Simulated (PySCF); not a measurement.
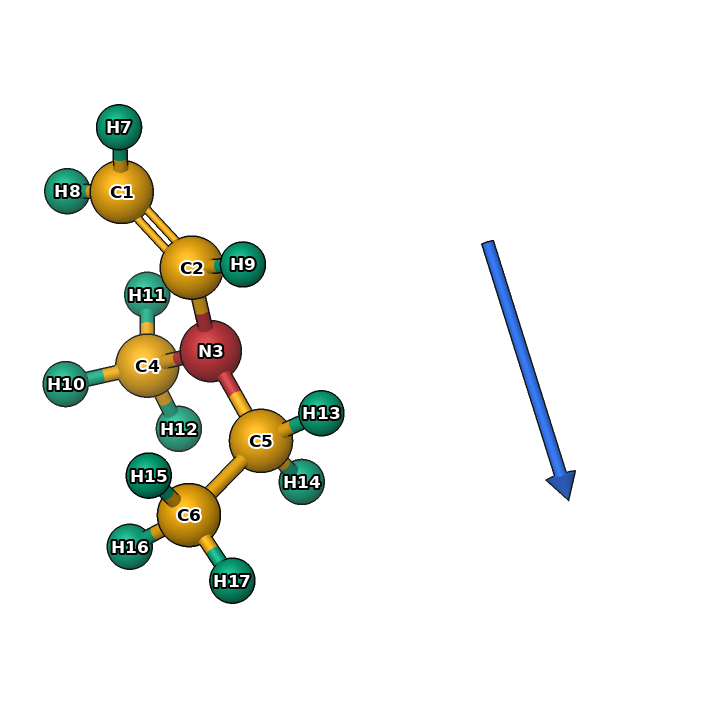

The arrow beside the molecule shows the direction of the dipole moment, from the negative to the positive end (its length means nothing). Computed geometry: PBE0-D3(BJ)/def2-SVP optimisation. No frequency run is at hand to confirm it as a minimum. Level of theory: PBE0/aug-cc-pVDZ, gas phase (PySCF 2.14.0).

> Estimate the dipole moment.

1.84 D; it points from the side of H7 to the side of H17 (the outermost atoms at the two ends).

Time and hardware: the TDDFT PBE0/aug-cc-pVDZ run behind this (17 atoms in its input) took 41 s (wall time) on one thread (processor not recorded).
